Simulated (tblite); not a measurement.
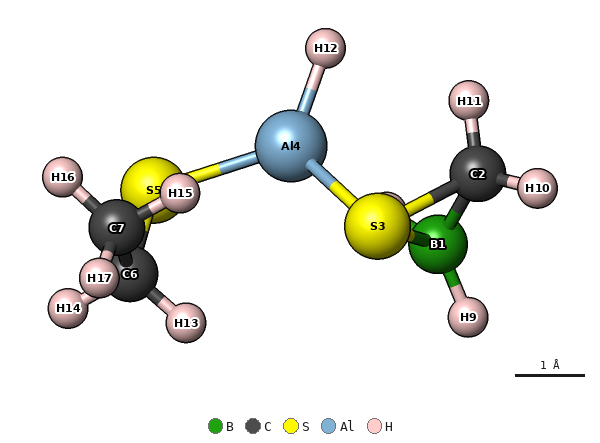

Figure 1. The structure (ball-and-stick view, seen at a tilt; atoms are numbered from 1 in the order of the input). Sticks mark near contacts.

**Frequency calculation, with input and output: C3H10AlBS2**

System: C3H10AlBS2.
Method: GFN2-xTB harmonic vibrations, gas phase (tblite 0.8.0).

It belongs to a series of runs on one base structure; here: H on C replaced by CH3.

### Input
```
{"job": {"kind": "ir", "xc": "GFN2-xTB", "basis": "xTB"}, "charge": 0, "multiplicity": 1}
B      2.485426    -0.570481    -0.588465
C      2.768213    -0.087868     0.856612
S      1.049093    -0.728186     0.804801
Al     0.512454     1.127070    -0.398230
S     -1.220179     1.167878    -1.729131
C     -2.143210    -0.327340    -1.139465
C     -2.737582    -0.114150     0.236749
H      2.138068     0.320580    -1.378677
H      2.852308    -1.590008    -1.023349
H      3.344509    -0.680509     1.555477
H      2.795619     0.970091     1.118141
H      1.174069     2.379484     0.172029
H     -1.462741    -1.180910    -1.144621
H     -2.919425    -0.482519    -1.886987
H     -1.939963     0.039116     0.971092
H     -3.387341     0.758229     0.242304
H     -3.316317    -0.988447     0.530152
```

The first line tells a small driver script what to run in tblite; the rest is the geometry in Å.

Launch command:
```bash
OMP_NUM_THREADS=1 python <driver script> task.json out
```

### What the program printed
```
mode    cm-1     km/mol
  1      20.8      3.58
  2      71.5      1.98
  3      77.3      0.87
  4      89.6      1.23
  5     142.5      2.48
  6     176.1     15.39
  7     198.3     33.16
  8     252.3      0.98
  9     318.7      0.37
 10     329.6     20.24
 11     376.9    105.47
 12     435.7     70.57
 13     529.8     12.27
 14     608.4    356.31
 15     641.3     13.33
 16     649.8      2.14
 17     656.3     24.64
 18     723.9     56.53
 19     784.8      4.16
 20     853.0    129.06
 21     917.2     13.97
 22     964.3     18.76
 23    1010.3      6.41
 24    1014.6      9.81
 25    1017.7      3.15
 26    1056.0      6.09
 27    1081.7      1.04
 28    1166.1     63.51
 29    1216.5      0.29
 30    1242.3     17.45
 31    1400.2      9.66
 32    1423.1      6.04
 33    1439.7      2.65
 34    1470.4      5.55
 35    1479.7      2.03
 36    1856.2    247.25
 37    1975.1    212.91
 38    2668.1     84.56
 39    2941.0     44.17
 40    2952.9      6.41
 41    2954.7     16.73
 42    3006.1     10.52
 43    3020.8     18.22
 44    3039.0     13.39
 45    3063.9     11.29
```

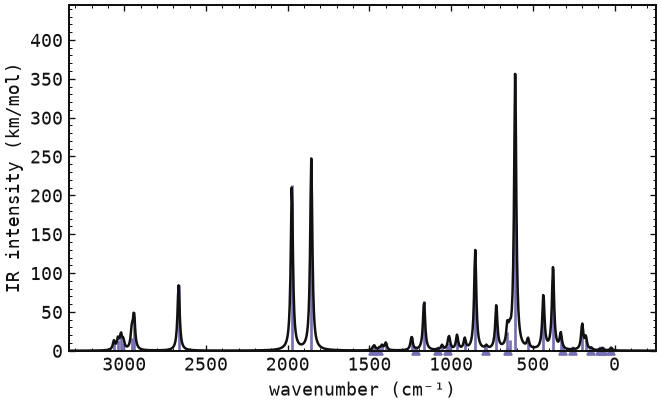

Figure 2. Harmonic infrared spectrum, unscaled: sticks (degenerate modes added up, dark ones marked on the axis) with a Lorentzian envelope of 16 cm⁻¹ full width, scaled to the tallest stick. 45 modes from 21 to 3064 cm⁻¹, none imaginary. The strongest line is at 608 cm⁻¹ (356 km/mol).

### Summary

- outcome: converged
- total energy: −554.3431 eV
- zero-point energy: 76.2160 kcal/mol
- hardware: 1 CPU thread, shared host
- wall time: 0.63 s
- peak memory: 0.18 GiB

Hardware: one thread of Arm Neoverse V2. The machine was shared with other jobs.
